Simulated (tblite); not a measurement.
# C7H10NP: geometry relaxation (part 1 of 2)

The run: geometry relaxation of C7H10NP, SMILES Cc1cn(C2CC2)cp1. Method and program: GFN2-xTB geometry optimisation, gas phase (tblite 0.8.0).

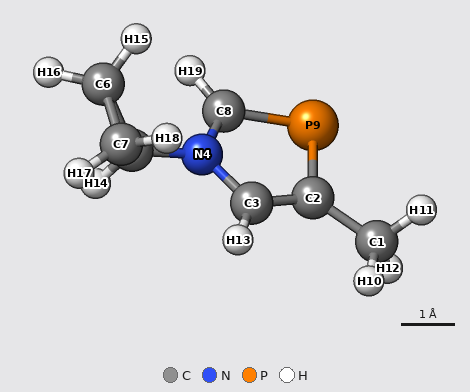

Figure 1. The starting structure (ball-and-stick view, seen at a tilt; atoms are numbered from 1 in the order of the input). Bond lengths as drawn: C–C 1.38 to 1.52 Å, C–H 1.08 to 1.09 Å, C–N 1.38 to 1.47 Å and C–P 1.84 to 1.89 Å.

Input:
```
{"job": {"kind": "relax", "xc": "GFN2-xTB", "basis": "xTB"}, "charge": 0, "multiplicity": 1}
C      3.390800    -0.011300    -0.434000
C      2.062300    -0.036400     0.249400
C      0.841300     0.336900    -0.265100
N     -0.207700     0.193400     0.619100
C     -1.606300     0.549500     0.322000
C     -2.754800    -0.416200     0.503500
C     -2.334800    -0.015100    -0.882500
C      0.196500    -0.275000     1.857200
P      1.992000    -0.645900     2.033300
H      3.271700     0.359900    -1.454300
H      3.817800    -1.012200    -0.486200
H      4.077300     0.650800     0.090000
H      0.603800     0.725200    -1.245200
H     -1.801600     1.591600     0.550700
H     -2.532500    -1.419300     0.828200
H     -3.686800    -0.022300     0.903400
H     -2.986900     0.647500    -1.432600
H     -1.837400    -0.769100    -1.487800
H     -0.514500    -0.422600     2.665100
```

The first line tells a small driver script what to run in tblite; the rest is the geometry in Å.

Command:
```bash
OMP_NUM_THREADS=1 python <driver script> task.json out
```

The program's output:
```
step      E/eV     max force
  0    -693.27382    4.863
  1    -693.63656    2.452
  2    -693.74255    1.460
  3    -693.77365    0.437
  4    -693.79171    0.233
  5    -693.80073    0.221
  6    -693.80841    0.321
  7    -693.81900    0.255
  8    -693.82740    0.184
  9    -693.83264    0.157
 10    -693.83583    0.146
 11    -693.83903    0.170
 12    -693.84217    0.117
 13    -693.84417    0.088
 14    -693.84518    0.082
 15    -693.84604    0.104
 16    -693.84717    0.100
 17    -693.84836    0.098
 18    -693.84924    0.068
 19    -693.84980    0.053
 20    -693.85023    0.049
 21    -693.85058    0.038
 22    -693.85082    0.031
 23    -693.85098    0.028
 24    -693.85115    0.032
 25    -693.85138    0.036
 26    -693.85165    0.042
 27    -693.85189    0.034
 28    -693.85208    0.032
 29    -693.85225    0.034
 30    -693.85246    0.036
 31    -693.85268    0.036
 32    -693.85287    0.030
 33    -693.85300    0.034
 34    -693.85313    0.038
 35    -693.85329    0.035
 36    -693.85347    0.029
 37    -693.85363    0.026
 38    -693.85377    0.024
 39    -693.85389    0.026
 40    -693.85403    0.023
 41    -693.85416    0.021
 42    -693.85426    0.018
 43    -693.85433    0.020
 44    -693.85439    0.020
 45    -693.85446    0.017
 46    -693.85452    0.017
 47    -693.85456    0.019
 48    -693.85460    0.017
 49    -693.85464    0.013
 50    -693.85466    0.013
 51    -693.85467    0.007
```

Trajectory as extended XYZ (Å, eV, eV/Å), 26 of the 52 frames kept, from step=0 to step=51:
```
19
Properties=species:S:1:pos:R:3:forces:R:3 step=0 energy=-693.27382
C     3.3908   -0.0113   -0.4340   -0.3820   0.1970  -0.4590
C     2.0623   -0.0364    0.2494   -0.4120  -0.4710   1.4590
C     0.8413    0.3369   -0.2651    0.3370  -0.4330   0.9940
N    -0.2077    0.1934    0.6191   -0.0650  -0.5530   1.1660
C    -1.6063    0.5495    0.3220    0.8100  -0.4200  -0.1390
C    -2.7548   -0.4162    0.5035    0.2500   0.3170   0.0180
C    -2.3348   -0.0151   -0.8825    0.2890  -0.1480   0.4040
C     0.1965   -0.2750    1.8572    1.8770  -0.2750  -0.4710
P     1.9920   -0.6459    2.0333   -3.5680   1.6480  -2.8640
H     3.2717    0.3599   -1.4543    0.0640  -0.0080   0.0070
H     3.8178   -1.0122   -0.4862    0.0380   0.0570   0.0990
H     4.0773    0.6508    0.0900    0.0470  -0.0900   0.0450
H     0.6038    0.7252   -1.2452    0.2310  -0.0970   0.1040
H    -1.8016    1.5916    0.5507   -0.0100   0.0330   0.0470
H    -2.5325   -1.4193    0.8282    0.0590  -0.0270   0.0190
H    -3.6868   -0.0223    0.9034    0.2750  -0.0850  -0.0820
H    -2.9869    0.6475   -1.4326    0.1310  -0.0070  -0.0390
H    -1.8374   -0.7691   -1.4878   -0.0680   0.2510   0.1510
H    -0.5145   -0.4226    2.6651    0.0990   0.1100  -0.4590
19
Properties=species:S:1:pos:R:3:forces:R:3 step=2 energy=-693.74255
C     3.3765   -0.0076   -0.4387   -0.1100  -0.0060   0.0880
C     2.0558   -0.0486    0.2841   -0.3040   0.3000  -0.7660
C     0.8382    0.3263   -0.2379   -0.0550  -0.0610   0.0460
N    -0.2051    0.1784    0.6412   -0.1890  -0.0360  -0.2010
C    -1.5792    0.5407    0.3230    0.0980  -0.0520   0.0890
C    -2.7436   -0.4102    0.5077    0.3120   0.0700   0.0990
C    -2.3254   -0.0169   -0.8728    0.2100   0.0880   0.1710
C     0.2298   -0.2842    1.8543   -1.4000   0.2510  -0.3300
P     1.8875   -0.5964    1.9476    0.6600  -0.1920   0.3750
H     3.2715    0.3612   -1.4574   -0.1220   0.0130   0.0240
H     3.8178   -1.0076   -0.4829   -0.0610   0.1310   0.0510
H     4.0767    0.6458    0.0897   -0.0910  -0.1120  -0.0410
H     0.6153    0.7175   -1.2315    0.2100  -0.2060   0.4070
H    -1.7994    1.5876    0.5513    0.1640  -0.1760   0.0110
H    -2.5306   -1.4180    0.8283    0.0680  -0.0130   0.0220
H    -3.6768   -0.0243    0.9009    0.1980   0.0260  -0.0030
H    -2.9785    0.6455   -1.4316    0.2370  -0.0260   0.0900
H    -1.8389   -0.7618   -1.4831    0.0600   0.0070   0.0220
H    -0.5015   -0.4182    2.6416    0.1150  -0.0050  -0.1540
19
Properties=species:S:1:pos:R:3:forces:R:3 step=4 energy=-693.79171
C     3.3708   -0.0067   -0.4383   -0.0740   0.0410  -0.0770
C     2.0486   -0.0427    0.2688   -0.0820  -0.0130   0.0570
C     0.8326    0.3241   -0.2355   -0.0970  -0.0380  -0.0260
N    -0.2125    0.1760    0.6351   -0.1150  -0.0270  -0.1960
C    -1.5737    0.5391    0.3253   -0.0390   0.0370  -0.0250
C    -2.7328   -0.4082    0.5127    0.1280  -0.0210   0.0890
C    -2.3169   -0.0145   -0.8676    0.1380   0.0040   0.0220
C     0.2027   -0.2795    1.8423    0.0850  -0.0680  -0.0770
P     1.8884   -0.5947    1.9480   -0.2180   0.0790  -0.0190
H     3.2674    0.3617   -1.4569   -0.0820   0.0230  -0.0230
H     3.8153   -1.0031   -0.4806   -0.0770   0.0480   0.0430
H     4.0733    0.6418    0.0888   -0.0840  -0.0380   0.0090
H     0.6230    0.7103   -1.2180    0.0440  -0.0240  -0.0440
H    -1.7932    1.5817    0.5520    0.1230  -0.0130   0.0480
H    -2.5276   -1.4182    0.8292    0.0980  -0.0280   0.0370
H    -3.6682   -0.0234    0.9007    0.1850   0.0390   0.0230
H    -2.9690    0.6446   -1.4281    0.1860   0.0190   0.0770
H    -1.8366   -0.7607   -1.4815    0.0910   0.0010   0.0360
H    -0.5013   -0.4184    2.6375   -0.2080  -0.0200   0.0430
19
Properties=species:S:1:pos:R:3:forces:R:3 step=6 energy=-693.80841
C     3.3618   -0.0039   -0.4415   -0.0560   0.0150  -0.0150
C     2.0405   -0.0409    0.2651   -0.0450  -0.0490   0.1600
C     0.8240    0.3205   -0.2363    0.0620  -0.0420  -0.0870
N    -0.2215    0.1711    0.6243    0.0650  -0.0800   0.0430
C    -1.5709    0.5403    0.3254   -0.0080   0.0430  -0.0280
C    -2.7193   -0.4086    0.5200   -0.0010  -0.0510  -0.0410
C    -2.3045   -0.0136   -0.8633   -0.0050  -0.0660  -0.0220
C     0.1892   -0.2811    1.8324    0.0650  -0.0990   0.1010
P     1.8735   -0.5876    1.9442   -0.0820   0.0100   0.0590
H     3.2599    0.3638   -1.4589   -0.0770   0.0330  -0.0570
H     3.8091   -0.9978   -0.4768   -0.0850  -0.0160   0.0000
H     4.0662    0.6375    0.0888   -0.0750   0.0380   0.0190
H     0.6301    0.7049   -1.2140   -0.0630   0.0770  -0.3050
H    -1.7827    1.5787    0.5557    0.0500   0.1410   0.0660
H    -2.5195   -1.4200    0.8321    0.1270  -0.0360   0.0580
H    -3.6522   -0.0205    0.9022    0.0840   0.0460   0.0680
H    -2.9525    0.6456   -1.4218    0.0770   0.0660   0.0130
H    -1.8294   -0.7599   -1.4782    0.1410  -0.0280   0.0230
H    -0.5116   -0.4192    2.6344   -0.1720  -0.0020  -0.0560
19
Properties=species:S:1:pos:R:3:forces:R:3 step=8 energy=-693.82740
C     3.3458    0.0005   -0.4455   -0.0100  -0.0230   0.0700
C     2.0290   -0.0416    0.2694   -0.0480   0.0130  -0.0250
C     0.8161    0.3141   -0.2475    0.1190  -0.0450  -0.0070
N    -0.2277    0.1593    0.6133    0.1510  -0.0140   0.1040
C    -1.5674    0.5455    0.3242    0.1020  -0.0120   0.0490
C    -2.7026   -0.4132    0.5257   -0.0520   0.0040  -0.1050
C    -2.2900   -0.0174   -0.8600   -0.0740  -0.0350  -0.0140
C     0.1734   -0.2900    1.8271   -0.0880  -0.0230   0.0880
P     1.8544   -0.5808    1.9491    0.1180  -0.0600   0.0780
H     3.2438    0.3688   -1.4649   -0.0760  -0.0010   0.0410
H     3.7940   -0.9926   -0.4726   -0.0730  -0.0450  -0.0630
H     4.0509    0.6357    0.0901   -0.0580   0.0920  -0.0090
H     0.6340    0.7030   -1.2310   -0.0740  -0.0040  -0.1160
H    -1.7654    1.5857    0.5653   -0.0080   0.0770   0.0150
H    -2.4988   -1.4246    0.8406    0.1130   0.0420   0.0470
H    -3.6262   -0.0134    0.9102   -0.0530  -0.0090   0.0830
H    -2.9262    0.6521   -1.4134   -0.0610   0.0420  -0.0820
H    -1.8083   -0.7614   -1.4724    0.1340  -0.0080   0.0170
H    -0.5390   -0.4205    2.6260   -0.0610   0.0080  -0.1700
19
Properties=species:S:1:pos:R:3:forces:R:3 step=10 energy=-693.83583
C     3.3386    0.0014   -0.4444    0.0170  -0.0160   0.0310
C     2.0247   -0.0426    0.2724    0.0030   0.0010  -0.0300
C     0.8167    0.3102   -0.2551    0.0100  -0.0200   0.0670
N    -0.2236    0.1545    0.6127    0.0130   0.0550  -0.0080
C    -1.5626    0.5476    0.3254    0.0130  -0.0140   0.0100
C    -2.6987   -0.4151    0.5236    0.0020   0.0480   0.0140
C    -2.2870   -0.0201   -0.8603    0.0250   0.0560  -0.0100
C     0.1682   -0.2957    1.8289    0.0270   0.0200  -0.0340
P     1.8518   -0.5814    1.9561    0.0440  -0.0240  -0.0310
H     3.2324    0.3707   -1.4646   -0.0670  -0.0170   0.0840
H     3.7834   -0.9932   -0.4744   -0.0350  -0.0230  -0.0570
H     4.0410    0.6404    0.0903   -0.0320   0.0620  -0.0190
H     0.6311    0.7015   -1.2441   -0.0270  -0.0940   0.1080
H    -1.7580    1.5922    0.5701    0.0090  -0.0700  -0.0290
H    -2.4835   -1.4236    0.8467    0.0620   0.0930   0.0100
H    -3.6177   -0.0111    0.9182   -0.0370  -0.0580   0.0340
H    -2.9182    0.6567   -1.4142   -0.0370  -0.0430  -0.0670
H    -1.7918   -0.7620   -1.4686    0.0540   0.0520   0.0380
H    -0.5568   -0.4212    2.6152   -0.0440  -0.0090  -0.1110
19
Properties=species:S:1:pos:R:3:forces:R:3 step=12 energy=-693.84217
C     3.3348    0.0007   -0.4409    0.0160   0.0030  -0.0310
C     2.0236   -0.0441    0.2738    0.0120  -0.0350   0.0580
C     0.8180    0.3066   -0.2564   -0.0330   0.0030   0.0740
N    -0.2193    0.1552    0.6136   -0.0810   0.0360  -0.0590
C    -1.5580    0.5482    0.3267   -0.0690   0.0480  -0.0430
C    -2.6963   -0.4124    0.5224    0.0390   0.0370   0.0740
C    -2.2837   -0.0179   -0.8612    0.0600   0.0580   0.0020
C     0.1676   -0.2982    1.8283    0.0900   0.0210  -0.0550
P     1.8533   -0.5840    1.9584   -0.0550  -0.0040  -0.0470
H     3.2190    0.3708   -1.4580   -0.0480   0.0070   0.0070
H     3.7733   -0.9959   -0.4806    0.0270   0.0060  -0.0140
H     4.0318    0.6491    0.0890    0.0110  -0.0050  -0.0100
H     0.6264    0.6931   -1.2453    0.0000  -0.0770   0.0880
H    -1.7527    1.5921    0.5711    0.0100  -0.0410  -0.0230
H    -2.4676   -1.4155    0.8519    0.0210   0.0480  -0.0120
H    -3.6155   -0.0145    0.9267    0.0090  -0.0560  -0.0200
H    -2.9162    0.6564   -1.4208    0.0210  -0.0840  -0.0180
H    -1.7757   -0.7582   -1.4630   -0.0100   0.0660   0.0330
H    -0.5726   -0.4223    2.5981   -0.0220  -0.0300  -0.0050
19
Properties=species:S:1:pos:R:3:forces:R:3 step=14 energy=-693.84518
C     3.3322    0.0006   -0.4402   -0.0060   0.0040  -0.0240
C     2.0228   -0.0463    0.2762   -0.0020  -0.0240   0.0350
C     0.8171    0.3044   -0.2536    0.0120   0.0070   0.0240
N    -0.2207    0.1563    0.6119   -0.0200  -0.0020   0.0010
C    -1.5574    0.5510    0.3258   -0.0150   0.0630  -0.0100
C    -2.6918   -0.4090    0.5250    0.0150   0.0040   0.0120
C    -2.2787   -0.0142   -0.8606   -0.0040  -0.0040   0.0090
C     0.1668   -0.2983    1.8251   -0.0140   0.0090   0.0070
P     1.8510   -0.5855    1.9576   -0.0360  -0.0310   0.0300
H     3.2084    0.3716   -1.4547   -0.0320   0.0190  -0.0380
H     3.7691   -0.9964   -0.4844    0.0510   0.0210  -0.0020
H     4.0269    0.6530    0.0876    0.0270  -0.0310  -0.0130
H     0.6245    0.6841   -1.2417    0.0020  -0.0240  -0.0180
H    -1.7489    1.5914    0.5710   -0.0170   0.0800   0.0010
H    -2.4569   -1.4092    0.8545    0.0220  -0.0050  -0.0040
H    -3.6130   -0.0188    0.9304   -0.0040  -0.0260  -0.0250
H    -2.9131    0.6523   -1.4252    0.0010  -0.0450  -0.0160
H    -1.7665   -0.7530   -1.4582    0.0040   0.0200   0.0030
H    -0.5816   -0.4245    2.5872    0.0160  -0.0340   0.0280
19
Properties=species:S:1:pos:R:3:forces:R:3 step=16 energy=-693.84717
C     3.3301    0.0008   -0.4419   -0.0150  -0.0050   0.0080
C     2.0225   -0.0495    0.2801   -0.0140   0.0050  -0.0310
C     0.8169    0.3040   -0.2501    0.0350  -0.0050  -0.0160
N    -0.2236    0.1571    0.6107    0.0460   0.0130   0.0470
C    -1.5585    0.5577    0.3245    0.0390   0.0260   0.0420
C    -2.6875   -0.4065    0.5276   -0.0110  -0.0110  -0.0370
C    -2.2759   -0.0123   -0.8591   -0.0320  -0.0270  -0.0030
C     0.1646   -0.2975    1.8236   -0.0890  -0.0080   0.0450
P     1.8466   -0.5890    1.9596    0.0030  -0.0360   0.0430
H     3.1997    0.3736   -1.4559   -0.0160   0.0030  -0.0040
H     3.7713   -0.9947   -0.4868    0.0300   0.0250  -0.0190
H     4.0266    0.6523    0.0856    0.0110  -0.0190  -0.0270
H     0.6241    0.6765   -1.2401    0.0140   0.0020  -0.0440
H    -1.7481    1.5975    0.5708   -0.0220   0.0930   0.0000
H    -2.4490   -1.4060    0.8556    0.0340  -0.0090   0.0080
H    -3.6119   -0.0236    0.9302   -0.0250  -0.0020  -0.0120
H    -2.9114    0.6459   -1.4290   -0.0440   0.0070  -0.0230
H    -1.7611   -0.7483   -1.4552    0.0370  -0.0260  -0.0120
H    -0.5851   -0.4288    2.5838    0.0190  -0.0240   0.0330
19
Properties=species:S:1:pos:R:3:forces:R:3 step=18 energy=-693.84924
C     3.3274    0.0006   -0.4437   -0.0080  -0.0100   0.0180
C     2.0225   -0.0539    0.2844   -0.0140   0.0080  -0.0370
C     0.8185    0.3035   -0.2471   -0.0030  -0.0120  -0.0160
N    -0.2245    0.1604    0.6122    0.0240   0.0500   0.0400
C    -1.5591    0.5677    0.3249    0.0150  -0.0140   0.0290
C    -2.6837   -0.4037    0.5285   -0.0100  -0.0080  -0.0250
C    -2.2743   -0.0109   -0.8581    0.0070  -0.0020  -0.0210
C     0.1604   -0.2973    1.8250   -0.0460  -0.0220   0.0280
P     1.8413   -0.5961    1.9645    0.0010  -0.0090  -0.0180
H     3.1881    0.3759   -1.4567    0.0020  -0.0160   0.0340
H     3.7760   -0.9915   -0.4916    0.0000   0.0120  -0.0320
H     4.0271    0.6510    0.0812   -0.0080   0.0060  -0.0270
H     0.6239    0.6672   -1.2410    0.0370   0.0130  -0.0110
H    -1.7489    1.6102    0.5701   -0.0040  -0.0010  -0.0180
H    -2.4370   -1.4018    0.8573    0.0290   0.0140   0.0100
H    -3.6131   -0.0303    0.9291   -0.0100   0.0080  -0.0140
H    -2.9132    0.6380   -1.4357   -0.0390   0.0190   0.0100
H    -1.7521   -0.7440   -1.4521    0.0350  -0.0290   0.0010
H    -0.5892   -0.4359    2.5828   -0.0080  -0.0070   0.0510
19
Properties=species:S:1:pos:R:3:forces:R:3 step=20 energy=-693.85023
C     3.3261   -0.0001   -0.4435    0.0010  -0.0050  -0.0020
C     2.0220   -0.0557    0.2849   -0.0090  -0.0130   0.0100
C     0.8188    0.3028   -0.2467   -0.0300   0.0010   0.0120
N    -0.2238    0.1649    0.6152   -0.0280   0.0320   0.0070
C    -1.5590    0.5712    0.3262   -0.0210  -0.0040  -0.0210
C    -2.6828   -0.4029    0.5273    0.0050   0.0000   0.0040
C    -2.2732   -0.0104   -0.8589    0.0310   0.0100  -0.0130
C     0.1572   -0.2986    1.8274    0.0230  -0.0100  -0.0030
P     1.8390   -0.5998    1.9654   -0.0150  -0.0020  -0.0340
H     3.1833    0.3760   -1.4552    0.0010  -0.0070   0.0090
H     3.7783   -0.9897   -0.4957   -0.0070  -0.0120  -0.0210
H     4.0270    0.6510    0.0777   -0.0080   0.0170  -0.0060
H     0.6259    0.6643   -1.2423    0.0270   0.0150   0.0140
H    -1.7497    1.6155    0.5686    0.0000  -0.0440  -0.0210
H    -2.4302   -1.3991    0.8586    0.0130   0.0190   0.0050
H    -3.6144   -0.0327    0.9275    0.0110   0.0020  -0.0240
H    -2.9164    0.6355   -1.4378    0.0060  -0.0070   0.0330
H    -1.7463   -0.7437   -1.4507    0.0080   0.0030   0.0120
H    -0.5915   -0.4393    2.5858   -0.0090   0.0050   0.0360
19
Properties=species:S:1:pos:R:3:forces:R:3 step=22 energy=-693.85082
C     3.3249   -0.0008   -0.4434   -0.0020  -0.0020  -0.0110
C     2.0206   -0.0573    0.2849   -0.0040  -0.0170   0.0160
C     0.8172    0.3024   -0.2457   -0.0050   0.0140   0.0180
N    -0.2247    0.1693    0.6177   -0.0170  -0.0100  -0.0030
C    -1.5597    0.5727    0.3261   -0.0060   0.0070  -0.0200
C    -2.6816   -0.4025    0.5265    0.0050  -0.0020   0.0050
C    -2.2707   -0.0099   -0.8598    0.0080  -0.0090   0.0010
C     0.1548   -0.2999    1.8287    0.0200   0.0070  -0.0040
P     1.8367   -0.6021    1.9639   -0.0040  -0.0190   0.0030
H     3.1807    0.3757   -1.4540   -0.0050   0.0030  -0.0180
H     3.7790   -0.9893   -0.4993   -0.0110  -0.0170  -0.0050
H     4.0263    0.6518    0.0753   -0.0130   0.0110   0.0080
H     0.6292    0.6638   -1.2421    0.0020   0.0210   0.0170
H    -1.7502    1.6163    0.5664   -0.0150  -0.0080  -0.0110
H    -2.4253   -1.3966    0.8599    0.0050   0.0050   0.0060
H    -3.6143   -0.0338    0.9250    0.0060   0.0000  -0.0210
H    -2.9177    0.6339   -1.4367    0.0210  -0.0100   0.0200
H    -1.7422   -0.7437   -1.4493    0.0030   0.0100   0.0010
H    -0.5929   -0.4409    2.5897    0.0120   0.0150  -0.0010
19
Properties=species:S:1:pos:R:3:forces:R:3 step=24 energy=-693.85115
C     3.3238   -0.0014   -0.4440   -0.0100  -0.0030  -0.0050
C     2.0195   -0.0593    0.2856    0.0030  -0.0040  -0.0070
C     0.8160    0.3031   -0.2438    0.0230   0.0110   0.0040
N    -0.2262    0.1710    0.6189    0.0180  -0.0170   0.0020
C    -1.5603    0.5741    0.3250    0.0170   0.0010   0.0150
C    -2.6801   -0.4022    0.5263    0.0000  -0.0070  -0.0030
C    -2.2686   -0.0102   -0.8599   -0.0080  -0.0190   0.0030
C     0.1539   -0.3001    1.8292   -0.0100   0.0100   0.0050
P     1.8350   -0.6049    1.9636    0.0090  -0.0250   0.0170
H     3.1783    0.3757   -1.4545   -0.0070   0.0000  -0.0100
H     3.7787   -0.9899   -0.5018   -0.0140   0.0000   0.0020
H     4.0247    0.6529    0.0743   -0.0210  -0.0060   0.0020
H     0.6312    0.6646   -1.2407   -0.0100   0.0250   0.0150
H    -1.7515    1.6168    0.5645   -0.0200   0.0240  -0.0050
H    -2.4217   -1.3949    0.8612    0.0040  -0.0070   0.0110
H    -3.6138   -0.0345    0.9222   -0.0080   0.0010  -0.0110
H    -2.9169    0.6323   -1.4351    0.0060   0.0040  -0.0070
H    -1.7391   -0.7430   -1.4484    0.0130  -0.0050  -0.0150
H    -0.5929   -0.4408    2.5915    0.0160   0.0170  -0.0120
```

The GFN2-xTB geometry optimisation behind this (19 atoms in its input) took 0.3 s on one thread of Arm Neoverse V2, with a peak memory of 0.18 GiB. The host was shared with other jobs, which can slow a run.
